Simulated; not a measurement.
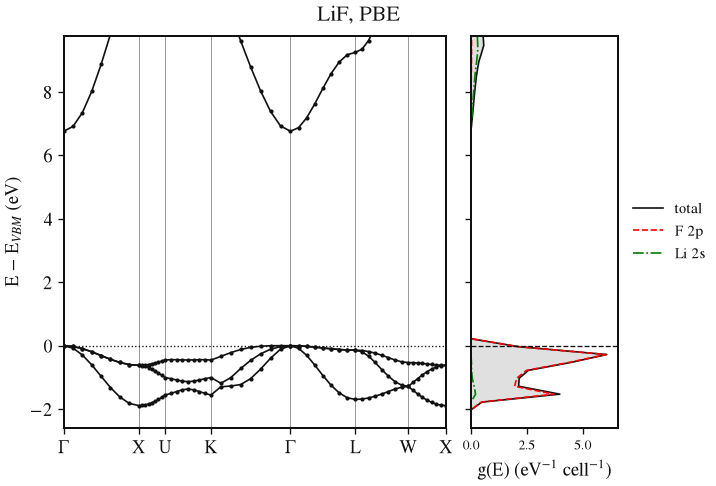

Band structure and density of states. Energies are counted from the top of the valence band. The path runs straight from each named point to the next. The partial curves are projected on Löwdin-orthogonalised atomic shells.

Calculation on LiF, space group Fm-3m (No. 225), 2 atoms in the cell.

Method: DFT with PBE, PAW plane waves, no spin polarisation, 10×10×10 k mesh, 420 eV cutoff.

Question: Metal, semiconductor or insulator, and what is the gap?

Answer: The bands leave a gap. The gap along this path is 6.76 eV and direct: both edges lie at Γ.

Question: How wide is the upper valence band?

Answer: The upper group of valence states starts about 1.8 eV under the valence-band top, with a gap beneath it; it holds about 6 electrons a cell.

Question: How many bands meet at the valence-band top?

Answer: Three bands meet at the valence-band top at Γ: it is triply degenerate (spin aside).

Question: Which states form the top of the valence band?

Answer: By projected weight, the top eV of the valence band is F 2p almost alone.

The structure was built from a prototype or by substitution, so it need not be a known phase. The cell is at −11 GPa in this functional.

Run time: the run behind this (2 atoms in its input) needed 7.2 s (wall time) on one thread (processor not recorded). The program was a development build.
